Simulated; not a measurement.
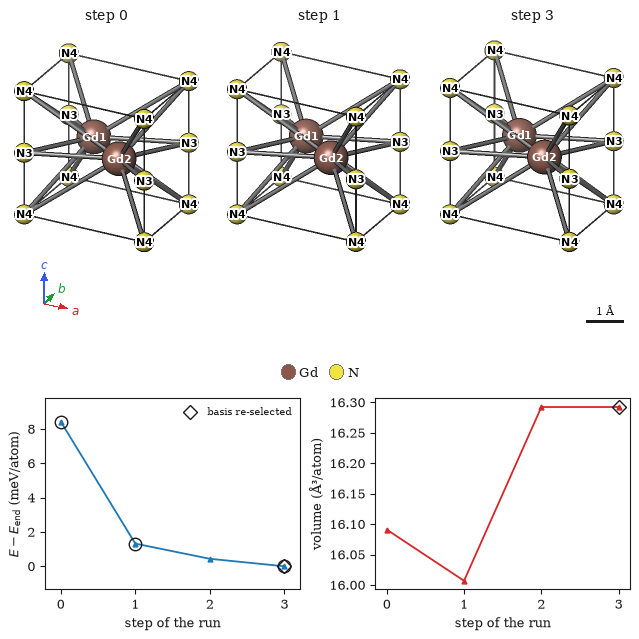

Frames of a relaxation of a crystal of GdN (a generated structure, set up in P6/mmm) (coarse preliminary run), marked on the history of the run. A ball-and-stick model of the cell of the calculation, seen slightly off an axis.

The calculation used an electronic-structure code, DFT PBE, scalar-relativistic, plane waves, PAW. Set-up: plane-wave cutoff 420 eV; k-point mesh 6 × 6 × 6; occupations gaussian; smearing width 0.1 eV; collinear spin; cell and atoms relaxed; force threshold 0.04 eV/Å; at most 70 steps.

Describe the path.

Answer. The atoms keep their places relative to the cell (all moves are under 0.005 Å). Cell: a = b 4.641 → 4.611 Å (−0.6 %), c 3.450 → 3.539 Å (+2.6 %). Volume +1.3 %. Among the contacts that change: Gd1–Gd1 3.450 → 3.539 Å, Gd1–Gd2 2.680 → 2.662 Å, Gd1–N3 2.680 → 2.662 Å, Gd1–N4 3.187 → 3.197 Å. The space group stays P6/mmm (No. 191). After 2 accepted moves (3 points after the start) the energy has fallen by 8.4 meV per atom. All forces vanish by symmetry, so only the cell relaxes. Pressure: 0.87 GPa at the start and −0.15 GPa at the end. At 1 point the geometry stayed and the basis and grid were re-selected for the new cell (energy shift of 0.4 meV per atom at most each time). From step 0 to 1: volume −0.5 %, energy −7.1 meV per atom. From step 1 to 3: volume +1.8 %, energy −1.3 meV per atom.

| step | E − E(0), meV/atom | pressure, GPa | volume, Å³/atom | note |
| --- | --- | --- | --- | --- |
| 0 | 0.00 | 0.87 | 16.091 |  |
| 1 | -7.12 | 1.40 | 16.007 |  |
| 2 | -8.00 | -0.18 | 16.292 |  |
| 3 | -8.44 | -0.15 | 16.292 | same geometry, new basis |

The PBE cell relaxation behind this (4 atoms in its input) took 2 min (wall time) on one thread of Intel Xeon at 2.5 GHz (Skylake/Cascade Lake), with a peak memory of 0.44 GiB. Launch command: `dft run input.yaml --threads 1 --pin off --max-ram 2560MiB --backend cpu --events-out ev --progress --plain --runs-dir out`. The host was shared with other jobs. The program was a development build.
